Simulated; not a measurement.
## Run report: C$_{2}$H$_{7}$ClGa, molecular dynamics (part 1 of 3)

System: C$_{2}$H$_{7}$ClGa, multiplicity 2.
Method: UKS PBE/def2-SVP.

It belongs to a series of runs on one base structure; here: dynamics from the highest image of the converged band. Figures and captions count atoms from 1; the log counts them from 0 in places.

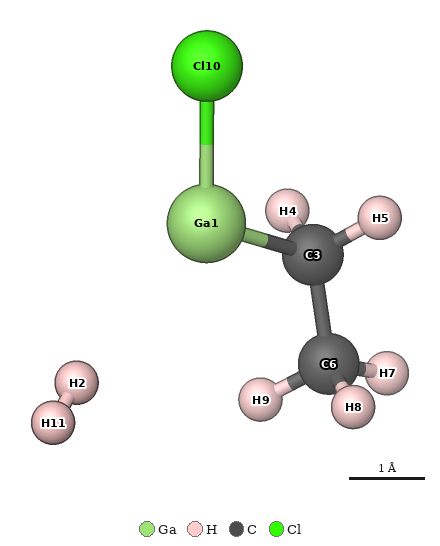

*The starting structure (ball-and-stick view, seen at a tilt; atoms are numbered from 1 in the order of the input). Sticks mark near contacts.*

Bond lengths as drawn: Cl–Ga 2.22 Å, C–C 1.52 Å, C–Ga 2.06 Å, C–H 1.11 Å and H–H 0.77 Å.

Input:
```yaml
crystal:
  periodic: [false, false, false]
  atoms:
    - { symbol: Ga, position_ang: [0.056168, -0.237874, -0.223818] }
    - { symbol: H, position_ang: [-0.711842, 0.43411, 2.968851] }
    - { symbol: C, position_ang: [1.840129, 0.086371, -1.20109] }
    - { symbol: H, position_ang: [2.033658, -0.901167, -1.674327] }
    - { symbol: H, position_ang: [1.549964, 0.795019, -2.006216] }
    - { symbol: C, position_ang: [2.999542, 0.579402, -0.346237] }
    - { symbol: H, position_ang: [3.918163, 0.714124, -0.958426] }
    - { symbol: H, position_ang: [2.782609, 1.557308, 0.13018] }
    - { symbol: H, position_ang: [3.252437, -0.133328, 0.465308] }
    - { symbol: Cl, position_ang: [-1.634415, -0.62106, -1.605533] }
    - { symbol: H, position_ang: [-0.844412, 0.675495, 3.688209] }
magnetization:
  spin_polarized: true
  initial_magnetization: 1
basis:
  gaussian: { orbitals: def2-SVP }
hamiltonian:
  xc: pbe
md:
  timestep: 0.5
  n_steps: 200
  ensemble: nve
  temperature: 300.0
  initial_velocities: maxwell_boltzmann
  seed: 4907
```

Run as:
```bash
dft run input.yaml --threads 4 --pin off --max-ram 5120MiB --backend cpu --events-out ev --progress --plain --runs-dir out
```

What the program printed:
```
Engine: dft, aarch64-unknown-linux-gnu
Functional definition: PBE
  parameter kappa = 0.804
  parameter beta = 0.06672455060314922
  exchange = pbe_x(kappa = kappa, mu = beta*pi^2/3)
  correlation = pbe_c(beta = beta)
1272 factors; their error is unknown
mean field evaluation 1: about -67048.2921 eV, gradient 4.9e1 eV
mean field evaluation 2: about -66959.6691 eV, gradient 1.1e2 eV
mean field evaluation 4: about -67059.6148 eV, gradient 1.1e1 eV
mean field evaluation 8: about -67060.2959 eV, gradient 2.5e-1 eV
mean field evaluation 16: about -67060.2364 eV, gradient 1.8e-3 eV
mean field -67060.23636122 eV, -2464.4182312142 hartree, gradient 3.3e-5 eV, S^2 0.752645; 0 other end points of the search recorded, 0 dependent functions left out
the calculation of the forces begins
reference -67060.23640389 eV, -2464.4182327821 hartree; 34, 33 occupied and 79, 80 virtual orbitals, 1272 factors
md step     0: t =     0.00 fs  T =   300.0 K  F+E_penalty+E_count = -67060.23636122 eV  E_kin = 0.349002 eV  conserved = -67059.88735923 eV  (32 SCF iters)
these checks for a lower state are left out or cut short: starts, cluster_reference, orbital_swaps, neighbouring_geometries, increment
1272 factors; their error is unknown
mean field -67060.23125634 eV, -2464.4180436131 hartree, gradient 1.5e-5 eV, S^2 0.752602; 0 other end points of the search recorded, 0 dependent functions left out
the calculation of the forces begins
reference -67060.23129906 eV, -2464.4180451830 hartree; 34, 33 occupied and 79, 80 virtual orbitals, 1272 factors
md step     1: t =     0.50 fs  T =   295.7 K  F+E_penalty+E_count = -67060.23125634 eV  E_kin = 0.343956 eV  conserved = -67059.88730014 eV  (35 SCF iters)
[... from here on the SCF iterations and repeated set-up lines of each step are left out, up to the last step ...]
md step     2: t =     1.00 fs  T =   283.4 K  F+E_penalty+E_count = -67060.21678141 eV  E_kin = 0.329690 eV  conserved = -67059.88709109 eV  (35 SCF iters)
md step     3: t =     1.50 fs  T =   266.0 K  F+E_penalty+E_count = -67060.19628206 eV  E_kin = 0.309489 eV  conserved = -67059.88679285 eV  (35 SCF iters)
md step     4: t =     2.00 fs  T =   247.5 K  F+E_penalty+E_count = -67060.17446046 eV  E_kin = 0.287955 eV  conserved = -67059.88650575 eV  (34 SCF iters)
md step     5: t =     2.50 fs  T =   231.7 K  F+E_penalty+E_count = -67060.15581856 eV  E_kin = 0.269489 eV  conserved = -67059.88632976 eV  (34 SCF iters)
md step     6: t =     3.00 fs  T =   220.7 K  F+E_penalty+E_count = -67060.14312065 eV  E_kin = 0.256802 eV  conserved = -67059.88631828 eV  (34 SCF iters)
md step     7: t =     3.50 fs  T =   215.0 K  F+E_penalty+E_count = -67060.13657599 eV  E_kin = 0.250124 eV  conserved = -67059.88645234 eV  (34 SCF iters)
md step     8: t =     4.00 fs  T =   212.7 K  F+E_penalty+E_count = -67060.13411587 eV  E_kin = 0.247460 eV  conserved = -67059.88665590 eV  (34 SCF iters)
md step     9: t =     4.50 fs  T =   211.2 K  F+E_penalty+E_count = -67060.13254751 eV  E_kin = 0.245709 eV  conserved = -67059.88683814 eV  (35 SCF iters)
md step    10: t =     5.00 fs  T =   208.0 K  F+E_penalty+E_count = -67060.12895602 eV  E_kin = 0.242022 eV  conserved = -67059.88693359 eV  (34 SCF iters)
md step    11: t =     5.50 fs  T =   201.9 K  F+E_penalty+E_count = -67060.12174634 eV  E_kin = 0.234827 eV  conserved = -67059.88691888 eV  (35 SCF iters)
md step    12: t =     6.00 fs  T =   192.8 K  F+E_penalty+E_count = -67060.11104828 eV  E_kin = 0.224241 eV  conserved = -67059.88680733 eV  (35 SCF iters)
md step    13: t =     6.50 fs  T =   182.2 K  F+E_penalty+E_count = -67060.09854099 eV  E_kin = 0.211906 eV  conserved = -67059.88663488 eV  (35 SCF iters)
md step    14: t =     7.00 fs  T =   172.3 K  F+E_penalty+E_count = -67060.08689960 eV  E_kin = 0.200452 eV  conserved = -67059.88644766 eV  (35 SCF iters)
md step    15: t =     7.50 fs  T =   165.7 K  F+E_penalty+E_count = -67060.07905880 eV  E_kin = 0.192765 eV  conserved = -67059.88629370 eV  (27 SCF iters)
md step    16: t =     8.00 fs  T =   164.4 K  F+E_penalty+E_count = -67060.07743793 eV  E_kin = 0.191222 eV  conserved = -67059.88621572 eV  (27 SCF iters)
md step    17: t =     8.50 fs  T =   169.4 K  F+E_penalty+E_count = -67060.08325741 eV  E_kin = 0.197016 eV  conserved = -67059.88624163 eV  (27 SCF iters)
md step    18: t =     9.00 fs  T =   180.3 K  F+E_penalty+E_count = -67060.09609394 eV  E_kin = 0.209717 eV  conserved = -67059.88637647 eV  (27 SCF iters)
md step    19: t =     9.50 fs  T =   195.3 K  F+E_penalty+E_count = -67060.11380739 eV  E_kin = 0.227209 eV  conserved = -67059.88659806 eV  (33 SCF iters)
md step    20: t =    10.00 fs  T =   211.5 K  F+E_penalty+E_count = -67060.13290519 eV  E_kin = 0.246047 eV  conserved = -67059.88685848 eV  (33 SCF iters)
md step    21: t =    10.50 fs  T =   225.4 K  F+E_penalty+E_count = -67060.14930535 eV  E_kin = 0.262211 eV  conserved = -67059.88709431 eV  (34 SCF iters)
md step    22: t =    11.00 fs  T =   233.9 K  F+E_penalty+E_count = -67060.15934288 eV  E_kin = 0.272102 eV  conserved = -67059.88724085 eV  (34 SCF iters)
md step    23: t =    11.50 fs  T =   235.1 K  F+E_penalty+E_count = -67060.16078389 eV  E_kin = 0.273533 eV  conserved = -67059.88725070 eV  (34 SCF iters)
md step    24: t =    12.00 fs  T =   229.0 K  F+E_penalty+E_count = -67060.15355249 eV  E_kin = 0.266440 eV  conserved = -67059.88711284 eV  (35 SCF iters)
md step    25: t =    12.50 fs  T =   217.5 K  F+E_penalty+E_count = -67060.13987218 eV  E_kin = 0.253006 eV  conserved = -67059.88686630 eV  (34 SCF iters)
md step    26: t =    13.00 fs  T =   203.8 K  F+E_penalty+E_count = -67060.12362870 eV  E_kin = 0.237032 eV  conserved = -67059.88659631 eV  (36 SCF iters)
md step    27: t =    13.50 fs  T =   191.4 K  F+E_penalty+E_count = -67060.10903681 eV  E_kin = 0.222632 eV  conserved = -67059.88640505 eV  (34 SCF iters)
md step    28: t =    14.00 fs  T =   182.8 K  F+E_penalty+E_count = -67060.09907222 eV  E_kin = 0.212707 eV  conserved = -67059.88636480 eV  (35 SCF iters)
md step    29: t =    14.50 fs  T =   178.7 K  F+E_penalty+E_count = -67060.09437218 eV  E_kin = 0.207891 eV  conserved = -67059.88648085 eV  (35 SCF iters)
md step    30: t =    15.00 fs  T =   177.5 K  F+E_penalty+E_count = -67060.09315249 eV  E_kin = 0.206462 eV  conserved = -67059.88669022 eV  (35 SCF iters)
md step    31: t =    15.50 fs  T =   176.4 K  F+E_penalty+E_count = -67060.09216042 eV  E_kin = 0.205263 eV  conserved = -67059.88689700 eV  (35 SCF iters)
md step    32: t =    16.00 fs  T =   172.9 K  F+E_penalty+E_count = -67060.08814455 eV  E_kin = 0.201126 eV  conserved = -67059.88701823 eV  (35 SCF iters)
md step    33: t =    16.50 fs  T =   165.2 K  F+E_penalty+E_count = -67060.07915167 eV  E_kin = 0.192138 eV  conserved = -67059.88701328 eV  (36 SCF iters)
md step    34: t =    17.00 fs  T =   153.3 K  F+E_penalty+E_count = -67060.06518917 eV  E_kin = 0.178301 eV  conserved = -67059.88688823 eV  (36 SCF iters)
md step    35: t =    17.50 fs  T =   138.8 K  F+E_penalty+E_count = -67060.04816182 eV  E_kin = 0.161478 eV  conserved = -67059.88668339 eV  (36 SCF iters)
md step    36: t =    18.00 fs  T =   124.5 K  F+E_penalty+E_count = -67060.03125466 eV  E_kin = 0.144798 eV  conserved = -67059.88645666 eV  (35 SCF iters)
md step    37: t =    18.50 fs  T =   113.3 K  F+E_penalty+E_count = -67060.01802092 eV  E_kin = 0.131753 eV  conserved = -67059.88626818 eV  (29 SCF iters)
md step    38: t =    19.00 fs  T =   107.7 K  F+E_penalty+E_count = -67060.01142369 eV  E_kin = 0.125256 eV  conserved = -67059.88616763 eV  (28 SCF iters)
md step    39: t =    19.50 fs  T =   109.1 K  F+E_penalty+E_count = -67060.01304573 eV  E_kin = 0.126863 eV  conserved = -67059.88618277 eV  (34 SCF iters)
md step    40: t =    20.00 fs  T =   117.2 K  F+E_penalty+E_count = -67060.02264844 eV  E_kin = 0.136336 eV  conserved = -67059.88631247 eV  (28 SCF iters)
md step    41: t =    20.50 fs  T =   130.4 K  F+E_penalty+E_count = -67060.03819080 eV  E_kin = 0.151664 eV  conserved = -67059.88652640 eV  (28 SCF iters)
md step    42: t =    21.00 fs  T =   145.7 K  F+E_penalty+E_count = -67060.05631043 eV  E_kin = 0.169538 eV  conserved = -67059.88677273 eV  (37 SCF iters)
md step    43: t =    21.50 fs  T =   160.0 K  F+E_penalty+E_count = -67060.07314774 eV  E_kin = 0.186157 eV  conserved = -67059.88699041 eV  (36 SCF iters)
md step    44: t =    22.00 fs  T =   170.4 K  F+E_penalty+E_count = -67060.08531641 eV  E_kin = 0.198194 eV  conserved = -67059.88712262 eV  (36 SCF iters)
md step    45: t =    22.50 fs  T =   175.1 K  F+E_penalty+E_count = -67060.09079760 eV  E_kin = 0.203666 eV  conserved = -67059.88713119 eV  (35 SCF iters)
md step    46: t =    23.00 fs  T =   174.1 K  F+E_penalty+E_count = -67060.08952967 eV  E_kin = 0.202519 eV  conserved = -67059.88701042 eV  (35 SCF iters)
md step    47: t =    23.50 fs  T =   169.1 K  F+E_penalty+E_count = -67060.08347571 eV  E_kin = 0.196680 eV  conserved = -67059.88679605 eV  (36 SCF iters)
md step    48: t =    24.00 fs  T =   162.9 K  F+E_penalty+E_count = -67060.07602856 eV  E_kin = 0.189463 eV  conserved = -67059.88656507 eV  (36 SCF iters)
md step    49: t =    24.50 fs  T =   158.5 K  F+E_penalty+E_count = -67060.07080912 eV  E_kin = 0.184400 eV  conserved = -67059.88640912 eV  (35 SCF iters)
md step    50: t =    25.00 fs  T =   158.0 K  F+E_penalty+E_count = -67060.07025392 eV  E_kin = 0.183860 eV  conserved = -67059.88639402 eV  (28 SCF iters)
md step    51: t =    25.50 fs  T =   161.7 K  F+E_penalty+E_count = -67060.07461294 eV  E_kin = 0.188089 eV  conserved = -67059.88652419 eV  (35 SCF iters)
md step    52: t =    26.00 fs  T =   167.7 K  F+E_penalty+E_count = -67060.08187901 eV  E_kin = 0.195139 eV  conserved = -67059.88673971 eV  (34 SCF iters)
md step    53: t =    26.50 fs  T =   173.4 K  F+E_penalty+E_count = -67060.08869543 eV  E_kin = 0.201747 eV  conserved = -67059.88694832 eV  (33 SCF iters)
md step    54: t =    27.00 fs  T =   176.0 K  F+E_penalty+E_count = -67060.09177176 eV  E_kin = 0.204702 eV  conserved = -67059.88706927 eV  (33 SCF iters)
md step    55: t =    27.50 fs  T =   173.7 K  F+E_penalty+E_count = -67060.08914636 eV  E_kin = 0.202083 eV  conserved = -67059.88706292 eV  (33 SCF iters)
md step    56: t =    28.00 fs  T =   166.7 K  F+E_penalty+E_count = -67060.08083393 eV  E_kin = 0.193898 eV  conserved = -67059.88693585 eV  (33 SCF iters)
md step    57: t =    28.50 fs  T =   156.5 K  F+E_penalty+E_count = -67060.06875587 eV  E_kin = 0.182027 eV  conserved = -67059.88672892 eV  (34 SCF iters)
md step    58: t =    29.00 fs  T =   145.8 K  F+E_penalty+E_count = -67060.05611659 eV  E_kin = 0.169616 eV  conserved = -67059.88650047 eV  (34 SCF iters)
md step    59: t =    29.50 fs  T =   137.7 K  F+E_penalty+E_count = -67060.04648685 eV  E_kin = 0.160177 eV  conserved = -67059.88631029 eV  (27 SCF iters)
md step    60: t =    30.00 fs  T =   134.7 K  F+E_penalty+E_count = -67060.04285275 eV  E_kin = 0.156647 eV  conserved = -67059.88620596 eV  (32 SCF iters)
md step    61: t =    30.50 fs  T =   138.1 K  F+E_penalty+E_count = -67060.04685622 eV  E_kin = 0.160644 eV  conserved = -67059.88621227 eV  (27 SCF iters)
md step    62: t =    31.00 fs  T =   147.9 K  F+E_penalty+E_count = -67060.05839962 eV  E_kin = 0.172075 eV  conserved = -67059.88632510 eV  (28 SCF iters)
md step    63: t =    31.50 fs  T =   162.6 K  F+E_penalty+E_count = -67060.07570097 eV  E_kin = 0.189185 eV  conserved = -67059.88651601 eV  (34 SCF iters)
md step    64: t =    32.00 fs  T =   179.7 K  F+E_penalty+E_count = -67060.09575411 eV  E_kin = 0.209015 eV  conserved = -67059.88673870 eV  (33 SCF iters)
md step    65: t =    32.50 fs  T =   196.1 K  F+E_penalty+E_count = -67060.11506329 eV  E_kin = 0.228121 eV  conserved = -67059.88694184 eV  (33 SCF iters)
md step    66: t =    33.00 fs  T =   209.2 K  F+E_penalty+E_count = -67060.13046838 eV  E_kin = 0.243391 eV  conserved = -67059.88707711 eV  (34 SCF iters)
md step    67: t =    33.50 fs  T =   217.3 K  F+E_penalty+E_count = -67060.13990658 eV  E_kin = 0.252797 eV  conserved = -67059.88710922 eV  (34 SCF iters)
md step    68: t =    34.00 fs  T =   220.0 K  F+E_penalty+E_count = -67060.14295853 eV  E_kin = 0.255933 eV  conserved = -67059.88702601 eV  (34 SCF iters)
md step    69: t =    34.50 fs  T =   218.5 K  F+E_penalty+E_count = -67060.14101380 eV  E_kin = 0.254164 eV  conserved = -67059.88684937 eV  (33 SCF iters)
md step    70: t =    35.00 fs  T =   215.1 K  F+E_penalty+E_count = -67060.13689284 eV  E_kin = 0.250253 eV  conserved = -67059.88663971 eV  (34 SCF iters)
md step    71: t =    35.50 fs  T =   212.7 K  F+E_penalty+E_count = -67060.13388782 eV  E_kin = 0.247407 eV  conserved = -67059.88648051 eV  (34 SCF iters)
md step    72: t =    36.00 fs  T =   213.2 K  F+E_penalty+E_count = -67060.13447332 eV  E_kin = 0.248030 eV  conserved = -67059.88644304 eV  (34 SCF iters)
md step    73: t =    36.50 fs  T =   217.2 K  F+E_penalty+E_count = -67060.13922340 eV  E_kin = 0.252675 eV  conserved = -67059.88654856 eV  (35 SCF iters)
md step    74: t =    37.00 fs  T =   223.3 K  F+E_penalty+E_count = -67060.14649449 eV  E_kin = 0.259740 eV  conserved = -67059.88675451 eV  (34 SCF iters)
md step    75: t =    37.50 fs  T =   228.7 K  F+E_penalty+E_count = -67060.15307531 eV  E_kin = 0.266100 eV  conserved = -67059.88697563 eV  (35 SCF iters)
md step    76: t =    38.00 fs  T =   230.7 K  F+E_penalty+E_count = -67060.15548969 eV  E_kin = 0.268364 eV  conserved = -67059.88712559 eV  (35 SCF iters)
md step    77: t =    38.50 fs  T =   227.1 K  F+E_penalty+E_count = -67060.15133812 eV  E_kin = 0.264187 eV  conserved = -67059.88715096 eV  (35 SCF iters)
md step    78: t =    39.00 fs  T =   217.6 K  F+E_penalty+E_count = -67060.14015035 eV  E_kin = 0.253106 eV  conserved = -67059.88704419 eV  (36 SCF iters)
md step    79: t =    39.50 fs  T =   203.5 K  F+E_penalty+E_count = -67060.12353048 eV  E_kin = 0.236692 eV  conserved = -67059.88683822 eV  (35 SCF iters)
md step    80: t =    40.00 fs  T =   187.5 K  F+E_penalty+E_count = -67060.10466138 eV  E_kin = 0.218070 eV  conserved = -67059.88659134 eV  (34 SCF iters)
md step    81: t =    40.50 fs  T =   172.8 K  F+E_penalty+E_count = -67060.08739256 eV  E_kin = 0.201022 eV  conserved = -67059.88637020 eV  (37 SCF iters)
md step    82: t =    41.00 fs  T =   162.4 K  F+E_penalty+E_count = -67060.07518777 eV  E_kin = 0.188956 eV  conserved = -67059.88623223 eV  (30 SCF iters)
md step    83: t =    41.50 fs  T =   158.2 K  F+E_penalty+E_count = -67060.07021717 eV  E_kin = 0.184007 eV  conserved = -67059.88620991 eV  (29 SCF iters)
md step    84: t =    42.00 fs  T =   160.3 K  F+E_penalty+E_count = -67060.07283890 eV  E_kin = 0.186536 eV  conserved = -67059.88630280 eV  (29 SCF iters)
md step    85: t =    42.50 fs  T =   167.7 K  F+E_penalty+E_count = -67060.08160119 eV  E_kin = 0.195122 eV  conserved = -67059.88647950 eV  (37 SCF iters)
md step    86: t =    43.00 fs  T =   178.0 K  F+E_penalty+E_count = -67060.09373802 eV  E_kin = 0.207050 eV  conserved = -67059.88668826 eV  (37 SCF iters)
md step    87: t =    43.50 fs  T =   188.4 K  F+E_penalty+E_count = -67060.10599063 eV  E_kin = 0.219120 eV  conserved = -67059.88687103 eV  (37 SCF iters)
md step    88: t =    44.00 fs  T =   196.5 K  F+E_penalty+E_count = -67060.11552496 eV  E_kin = 0.228547 eV  conserved = -67059.88697813 eV  (37 SCF iters)
md step    89: t =    44.50 fs  T =   200.9 K  F+E_penalty+E_count = -67060.12071692 eV  E_kin = 0.233737 eV  conserved = -67059.88697967 eV  (37 SCF iters)
md step    90: t =    45.00 fs  T =   201.8 K  F+E_penalty+E_count = -67060.12161563 eV  E_kin = 0.234741 eV  conserved = -67059.88687481 eV  (37 SCF iters)
md step    91: t =    45.50 fs  T =   200.5 K  F+E_penalty+E_count = -67060.11993168 eV  E_kin = 0.233233 eV  conserved = -67059.88669860 eV  (37 SCF iters)
md step    92: t =    46.00 fs  T =   199.4 K  F+E_penalty+E_count = -67060.11846382 eV  E_kin = 0.231946 eV  conserved = -67059.88651822 eV  (37 SCF iters)
md step    93: t =    46.50 fs  T =   200.8 K  F+E_penalty+E_count = -67060.12004034 eV  E_kin = 0.233627 eV  conserved = -67059.88641287 eV  (37 SCF iters)
md step    94: t =    47.00 fs  T =   206.2 K  F+E_penalty+E_count = -67060.12629871 eV  E_kin = 0.239859 eV  conserved = -67059.88643930 eV  (37 SCF iters)
md step    95: t =    47.50 fs  T =   215.1 K  F+E_penalty+E_count = -67060.13682576 eV  E_kin = 0.250225 eV  conserved = -67059.88660068 eV  (37 SCF iters)
md step    96: t =    48.00 fs  T =   225.5 K  F+E_penalty+E_count = -67060.14911768 eV  E_kin = 0.262277 eV  conserved = -67059.88684069 eV  (34 SCF iters)
md step    97: t =    48.50 fs  T =   234.1 K  F+E_penalty+E_count = -67060.15943672 eV  E_kin = 0.272366 eV  conserved = -67059.88707068 eV  (35 SCF iters)
md step    98: t =    49.00 fs  T =   238.1 K  F+E_penalty+E_count = -67060.16416765 eV  E_kin = 0.276956 eV  conserved = -67059.88721127 eV  (34 SCF iters)
md step    99: t =    49.50 fs  T =   235.4 K  F+E_penalty+E_count = -67060.16105730 eV  E_kin = 0.273836 eV  conserved = -67059.88722120 eV  (36 SCF iters)
md step   100: t =    50.00 fs  T =   225.9 K  F+E_penalty+E_count = -67060.14987753 eV  E_kin = 0.262772 eV  conserved = -67059.88710547 eV  (35 SCF iters)
md step   101: t =    50.50 fs  T =   211.0 K  F+E_penalty+E_count = -67060.13237798 eV  E_kin = 0.245474 eV  conserved = -67059.88690418 eV  (36 SCF iters)
md step   102: t =    51.00 fs  T =   193.4 K  F+E_penalty+E_count = -67060.11167609 eV  E_kin = 0.225000 eV  conserved = -67059.88667570 eV  (37 SCF iters)
md step   103: t =    51.50 fs  T =   176.1 K  F+E_penalty+E_count = -67060.09134688 eV  E_kin = 0.204868 eV  conserved = -67059.88647892 eV  (36 SCF iters)
md step   104: t =    52.00 fs  T =   161.7 K  F+E_penalty+E_count = -67060.07448964 eV  E_kin = 0.188131 eV  conserved = -67059.88635911 eV  (36 SCF iters)
md step   105: t =    52.50 fs  T =   151.9 K  F+E_penalty+E_count = -67060.06300384 eV  E_kin = 0.176665 eV  conserved = -67059.88633856 eV  (29 SCF iters)
md step   106: t =    53.00 fs  T =   146.8 K  F+E_penalty+E_count = -67060.05723050 eV  E_kin = 0.170818 eV  conserved = -67059.88641216 eV  (28 SCF iters)
```

The PBE/def2-SVP dynamics run behind this (11 atoms in its input) took 5.7 min (wall time) on 4 threads of Arm Neoverse V2, with a peak memory of 0.19 GiB. The host was shared, so the time is rough. The program was a development build.
